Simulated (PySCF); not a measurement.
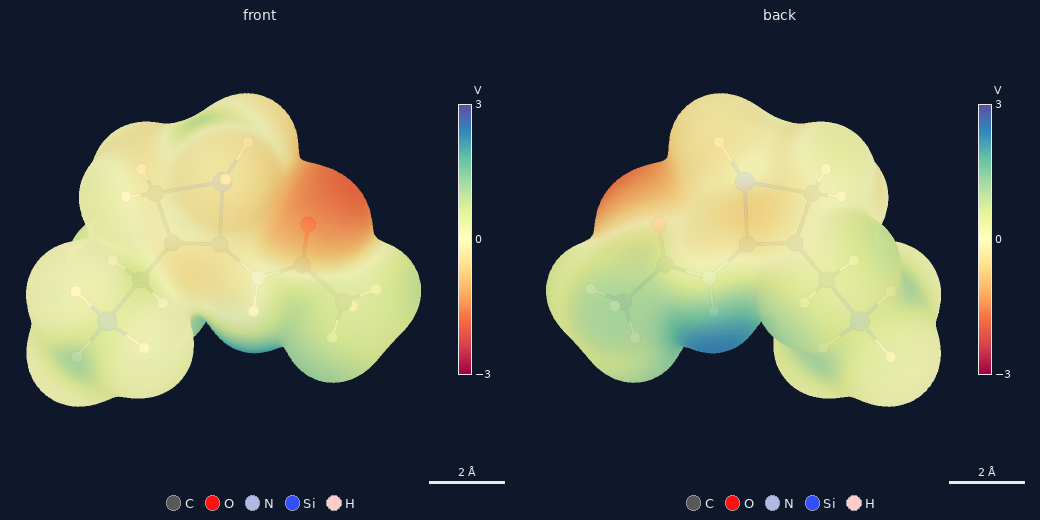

Figure. C6H13NOSi2. The molecular electrostatic potential painted on the density surface at 0.002 e/bohr³, seen from the front and from behind; the colour scale runs from red (negative) to blue (positive).

Geometry: GFN2-xTB.

Method: PBE0/pcSseg-1, SCF density, gas phase, non-relativistic (PySCF).

Input

```
{"job": {"kind": "nmr", "xc": "PBE0", "basis": "pcSseg-1"}, "charge": 0, "multiplicity": 1}
C      3.658204    -0.733851     0.178040
C      2.466722     0.194034     0.211342
O      2.537892     1.362577     0.564369
N      1.297903    -0.355372    -0.186334
C      0.188817     0.476047    -0.169449
C     -1.106813     0.332636    -0.484800
C     -1.885536    -0.832363    -0.965471
Si    -2.652642    -1.790836     0.499922
C     -1.670645     1.702072    -0.178636
Si     0.124918     2.275850     0.341920
H      4.518269    -0.229504     0.608010
H      3.449948    -1.641362     0.741159
H      3.885123    -1.006491    -0.851351
H      1.241981    -1.323122    -0.471416
H     -2.683716    -0.489243    -1.626514
H     -1.247465    -1.506015    -1.543303
H     -3.403008    -2.933677    -0.027808
H     -1.569106    -2.274852     1.360193
H     -3.543149    -0.916348     1.258963
H     -2.430451     1.676614     0.602619
H     -2.122866     2.177026    -1.049643
H      0.700317     3.265248    -0.559094
H      0.240551     2.597916     1.757361
```

Launched as:

```sh
OMP_NUM_THREADS=1 python probes_run.py task.json out
```

Question: Describe the electrostatic potential map.

Answer: The most negative region (about −1.8 V, or −42 kcal/mol for a unit charge) lies over O3, the most positive (about +2.4 V, or +55 kcal/mol for a unit charge) over H14. O3 is a likely acceptor of a hydrogen bond.

Question: What dipole moment does the calculation give?

Answer: Its dipole moment is 3.79 D.

Run time: the PBE0/pcSseg-1 NMR shielding run behind this (23 atoms in its input) took 3.8 min on one thread of Intel Xeon at 2.5 GHz, with a peak memory of 1.2 GiB. The host was shared with other jobs.
